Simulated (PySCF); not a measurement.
# C4H4FO3Si (SMILES O=C1OCOC=C1[SiH]F) (doublet): what the fields show

Input

```
{"job": {"kind": "epr", "basis": "pcH-1"}, "charge": 0, "multiplicity": 2}
O      0.345508     1.818323     1.461842
C     -0.160052     0.978244     0.759719
O     -1.512738     0.873273     0.683618
C     -2.014166    -0.251945     0.013668
O     -1.386567    -0.532876    -1.201981
C     -0.030421    -0.542691    -1.105228
C      0.619874     0.090749    -0.095651
Si     2.431703     0.314627     0.134621
F      3.179092    -0.889589    -0.664247
H     -3.067168    -0.050428    -0.198731
H     -1.923105    -1.131979     0.679410
H      0.449420    -1.078579    -1.908543
H      3.064232     0.403358     1.423774
```

Launched as:

```sh
OMP_NUM_THREADS=1 python probes_run.py task.json out
```

Geometry: GFN2-xTB.

Method: PySCF, UKS B3LYP, pcH-1 on C F H O Si, non-relativistic, mean-field spin-orbit, GIAO.

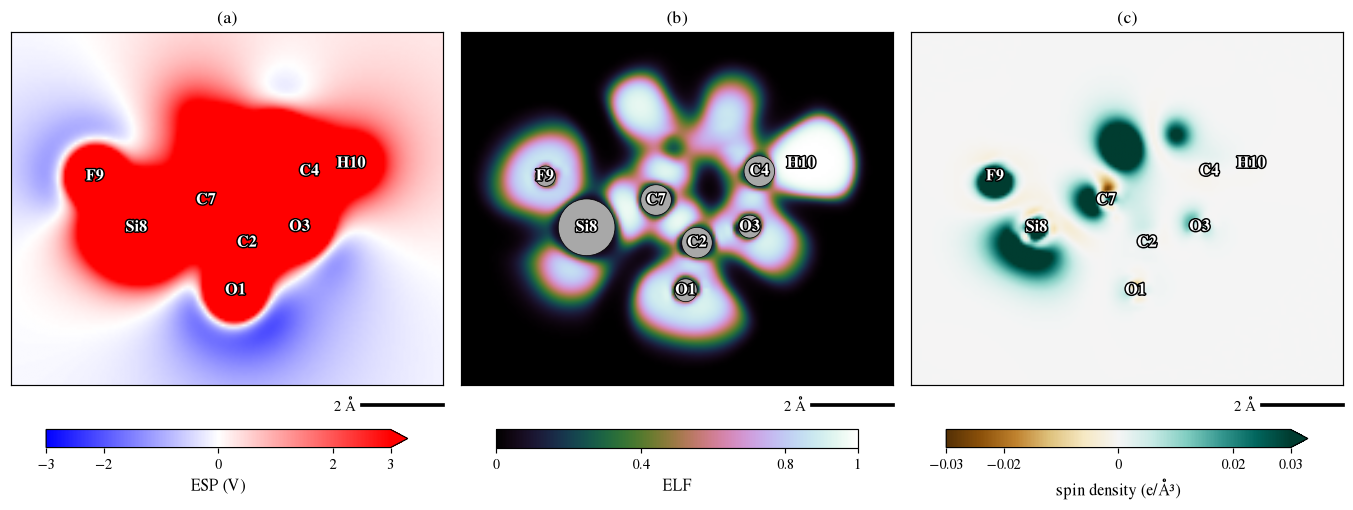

Figure 1. (a) molecular electrostatic potential; (b) ELF; (c) spin density (α minus β) on the plane of atoms O1, C2 and O3. Grey discs cover the atomic cores in the ELF map.

**What do the fields say about this system?**

- The section cuts through O, C, Si, F and H sites.
- C–O (1.21 Å): the ELF peaks at about 0.85 between the atoms (a short, multiple covalent bond).
- Si–F (1.63 Å): the ELF peaks at about 0.85 in the valence shell of F, 0.5 Å from its nucleus, and is about 0.50 at the midpoint.
- C–Si (1.84 Å): the ELF peaks at about 0.95 between the atoms, as expected for a covalent bond.
- C–H (1.09 Å): the ELF climbs to about 1 towards the hydrogen, as it does in any bond to H (an ordinary covalent bond to hydrogen).
- C–O (1.36 Å): the ELF peaks at about 0.90 between the atoms; a polar covalent bond.
- The ELF also peaks beside O1, O3, F9 and O5, away from the bonds: non-bonding electrons, paired or unpaired.
- The unpaired spin (1 electron) lies mostly on Si8 (about 0.7) and C6 (about 0.1), in electrons by Hirshfeld's partition.
- In this plane, outside the dense part of the molecule, the potential is most negative (−2.1 V) near O1.

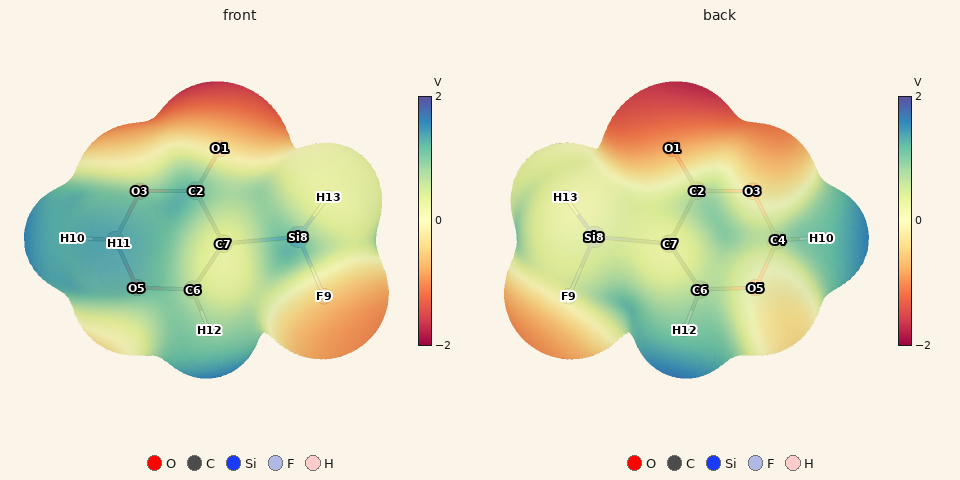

Figure 2. The molecular electrostatic potential painted on the density surface at 0.002 e/bohr³, seen from the front and from behind; red is negative and blue positive.

**Describe the electrostatic potential map.**

The most negative region (about −1.7 V) lies over O1, the most positive (about +1.6 V) over H10 and H12. O1 is a likely acceptor of a hydrogen bond.

Run time: the PySCF run behind this (13 atoms in its input) took 1.8 min of wall time on one thread of Arm Neoverse V2, with a peak memory of 1 GiB. The host was shared with other jobs.
